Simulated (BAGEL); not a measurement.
# CHFGaN (SMILES N#[C][GaH][F]): B3LYP/6-31G(d) (density fitting with qzvpp-jkfit, spherical functions)

What is the energy change on altering one bond length of CHFGaN at B3LYP/6-31G* (density fitting with qzvpp-jkfit, spherical functions)? 

Program for the calculation: BAGEL 1.2.2.

4 further runs of the same task are left out: 4 that didn't finish.

## 1. Starting point

CHFGaN: 5 atoms, total charge 0, spin state singlet. SMILES: `N#[C][GaH][F]`. The coordinates come from a PBE0-D4/def2-TZVP relaxation.

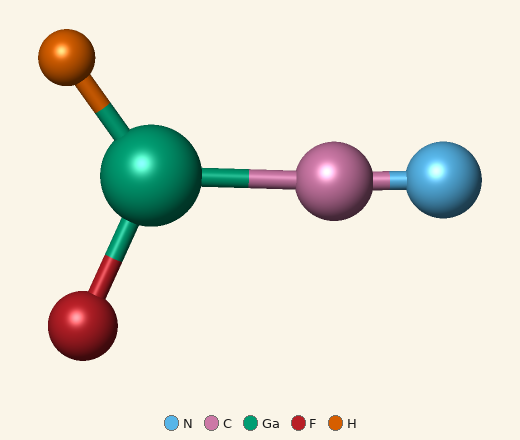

The structure, seen from a chosen angle (nitrogen blue, carbon pink, gallium teal, fluorine red, hydrogen orange).

## 2. A single-point energy at B3LYP/6-31G(d) (density fitting with qzvpp-jkfit, spherical functions)

input.json

```json
{ "bagel": [

{
  "title": "molecule",
  "basis": "6-31gs.json",
  "df_basis": "qzvpp-jkfit",
  "angstrom": true,
  "geometry": [
    { "atom": "N", "xyz": [    1.214000,   -1.657200,    1.266000 ] },
    { "atom": "C", "xyz": [    0.641000,   -0.864700,    0.656300 ] },
    { "atom": "Ga", "xyz": [   -0.259700,    0.519000,   -0.345500 ] },
    { "atom": "F", "xyz": [   -1.724700,   -0.053500,   -1.092600 ] },
    { "atom": "H", "xyz": [    0.179200,    1.982700,   -0.525600 ] }
  ]
},
{
  "title": "ks",
  "xc_func": "b3lyp"
},
{
  "title": "print",
  "file": "orbitals.molden",
  "orbitals": true
}

]}
```

The basis set 6-31G* is read from a file made from the Basis Set Exchange's data (not shown).

Run with:

```sh
$ BAGEL_NUM_THREADS=1 BAGEL input.json > input.out
```

Log:

```text
* using 1 threads per process

  ===============================================================
  ===============================================================

  *** Geometry ***

  { "atom" : "N", "xyz" : [      2.294128,     -3.131654,      2.392393 ] },
  { "atom" : "C", "xyz" : [      1.211314,     -1.634046,      1.240227 ] },
  { "atom" : "Ga", "xyz" : [     -0.490762,      0.980768,     -0.652900 ] },
  { "atom" : "F", "xyz" : [     -3.259211,     -0.101100,     -2.064715 ] },
  { "atom" : "H", "xyz" : [      0.338639,      3.746760,     -0.993240 ] },

  Number of auxiliary basis functions:      513

  Since a DF basis is specified, we compute 2- and 3-index integrals:
    o Being stored without compression. Storage requirement is 0.024 GB

  Number of basis functions:       76
  Number of electrons      :       54

    * METHOD: MOLECULE                             0.23

  *** Kohn-Sham DFT ***

    * Removing 7259 points whose weight is below 1.00e-10
    * Grid points: 67271

  === Nuclear Repulsion ===
   224.0305036451

       - DIIS with orbital gradients will be used.

  === KS iteration (b3lyp / 6-31gs.json) ===
      0      -2034.96178614          0.10923233           0.26
      1      -1711.61608320          0.20474247           0.29
      2      -1947.36082539          0.11624865           0.31
      3      -1993.26515236          0.20659913           0.31
      4      -2090.78193239          0.15985248           0.31
      5      -2041.23088768          0.18811027           0.27
      6      -2007.60886078          0.22875840           0.25
      7      -1980.49646143          0.24219454           0.24
      8      -2070.06568392          0.17137423           0.23
      9      -2112.23782710          0.10534121           0.22
     10      -2108.28131914          0.13673399           0.22
     11      -2116.85139821          0.04691687           0.22
     12      -2116.69611337          0.05660931           0.22
     13      -2117.80872218          0.01873672           0.22
     14      -2117.90950175          0.00901456           0.22
     15      -2117.93495655          0.00103112           0.22
     16      -2117.93524682          0.00052280           0.22
     17      -2117.93532799          0.00006831           0.23
     18      -2117.93532949          0.00001711           0.23
     19      -2117.93532958          0.00000773           0.23
     20      -2117.93532960          0.00000386           0.23
     21      -2117.93532961          0.00000220           0.23
     22      -2117.93532961          0.00000044           0.22
     23      -2117.93532961          0.00000018           0.22
     24      -2117.93532961          0.00000005           0.22
     25      -2117.93532961          0.00000001           0.22
    * SCF iteration converged.

    * Permanent dipole moment:
           (   -0.042246,    -1.177039,     0.341055) a.u.

    * METHOD: KS                                   6.48

    * METHOD: PRINT                                0.01

  ===============================================================
```

It took 6.9 s on 1 thread of Intel Xeon 6975P-C (Granite Rapids), shared host; peak memory 0.3 GiB.

## 3. The distorted shape, same level

input.json

```json
{ "bagel": [

{
  "title": "molecule",
  "basis": "6-31gs.json",
  "df_basis": "qzvpp-jkfit",
  "angstrom": true,
  "geometry": [
    { "atom": "N", "xyz": [       1.148155,      -1.876790,       1.293019 ] },
    { "atom": "C", "xyz": [       0.575155,      -1.084290,       0.683319 ] },
    { "atom": "Ga", "xyz": [      -0.325545,       0.299410,      -0.318481 ] },
    { "atom": "F", "xyz": [      -1.790545,      -0.273090,      -1.065581 ] },
    { "atom": "H", "xyz": [       0.179200,       1.982700,      -0.525600 ] }
  ]
},

{
  "title": "ks",
  "xc_func": "b3lyp"
},

{
  "title": "print",
  "file": "orbitals.molden",
  "orbitals": true
}

]}
```

The basis set 6-31G* is read from a file made from the Basis Set Exchange's data (not shown).

Run with:

```sh
$ BAGEL_NUM_THREADS=1 BAGEL input.json > input.out
```

Log:

```text
* using 1 threads per process

  ===============================================================
  ===============================================================

  *** Geometry ***

  { "atom" : "N", "xyz" : [      2.169698,     -3.546619,      2.443452 ] },
  { "atom" : "C", "xyz" : [      1.086885,     -2.049011,      1.291286 ] },
  { "atom" : "Ga", "xyz" : [     -0.615191,      0.565803,     -0.601842 ] },
  { "atom" : "F", "xyz" : [     -3.383640,     -0.516065,     -2.013656 ] },
  { "atom" : "H", "xyz" : [      0.338639,      3.746760,     -0.993240 ] },

  Number of auxiliary basis functions:      513

  Since a DF basis is specified, we compute 2- and 3-index integrals:
    o Being stored without compression. Storage requirement is 0.024 GB

  Number of basis functions:       76
  Number of electrons      :       54

    * METHOD: MOLECULE                             0.31

  *** Kohn-Sham DFT ***

    * Removing 7101 points whose weight is below 1.00e-10
    * Grid points: 67429

  === Nuclear Repulsion ===
   222.4302195395

       - DIIS with orbital gradients will be used.

  === KS iteration (b3lyp / 6-31gs.json) ===
      0      -2034.66782736          0.10887632           0.30
      1      -1712.47685314          0.20448410           0.30
      2      -1946.88481864          0.11585086           0.30
      3      -1996.44365667          0.18899990           0.29
      4      -2093.37434915          0.12555917           0.30
      5      -2050.91178685          0.17456476           0.32
      6      -2010.85026095          0.23481222           0.32
      7      -1996.21568275          0.20460364           0.33
      8      -2080.76641353          0.14610942           0.35
      9      -2117.09027691          0.04571409           0.36
     10      -2115.24094169          0.08487642           0.34
     11      -2113.02540351          0.09311708           0.32
     12      -2112.88971214          0.09360892           0.31
     13      -2116.12965551          0.08842844           0.30
     14      -2117.88833837          0.00956816           0.30
     15      -2117.85898659          0.01408128           0.27
     16      -2117.92377265          0.00213838           0.22
     17      -2117.92475315          0.00138333           0.22
     18      -2117.92542424          0.00023960           0.22
     19      -2117.92545015          0.00005234           0.23
     20      -2117.92545096          0.00004212           0.22
     21      -2117.92545146          0.00001468           0.22
     22      -2117.92545153          0.00000363           0.22
     23      -2117.92545153          0.00000150           0.22
     24      -2117.92545153          0.00000085           0.22
     25      -2117.92545153          0.00000019           0.22
     26      -2117.92545153          0.00000004           0.22
     27      -2117.92545153          0.00000003           0.23
     28      -2117.92545153          0.00000001           0.23
     29      -2117.92545153          0.00000000           0.23
    * SCF iteration converged.

    * Permanent dipole moment:
           (   -0.027567,    -1.072666,     0.317715) a.u.

    * METHOD: KS                                   8.44

    * METHOD: PRINT                                0.01

  ===============================================================
```

Wall time 9 s (1 thread of Intel Xeon 6975P-C (Granite Rapids), shared host); peak memory 0.3 GiB.

## 4. Outcome

Level: B3LYP/6-31G* (density fitting with qzvpp-jkfit, spherical functions).

| quantity | value |
| --- | --- |
| first shape: total energy | -2117.93533 Eh |
| first shape: dipole moment | 3.12 D |
| first shape: HOMO energy | -9.63 eV |
| first shape: LUMO energy | -2.69 eV |
| first shape: HOMO–LUMO gap | 6.95 eV |
| distorted shape: total energy | -2117.92545 Eh |
| distorted shape: dipole moment | 2.84 D |
| distorted shape: HOMO energy | -9.48 eV |
| distorted shape: LUMO energy | -2.71 eV |
| distorted shape: HOMO–LUMO gap | 6.78 eV |
| energy change with the Ga3–H5 bond stretched from 1.539 to 1.770 Å | 0.269 eV |

In words: With the Ga3–H5 bond stretched from 1.539 to 1.770 Å the energy rises by 0.27 eV (6.2 kcal/mol). The first shape isn't relaxed at this level, so the change isn't measured from a minimum.
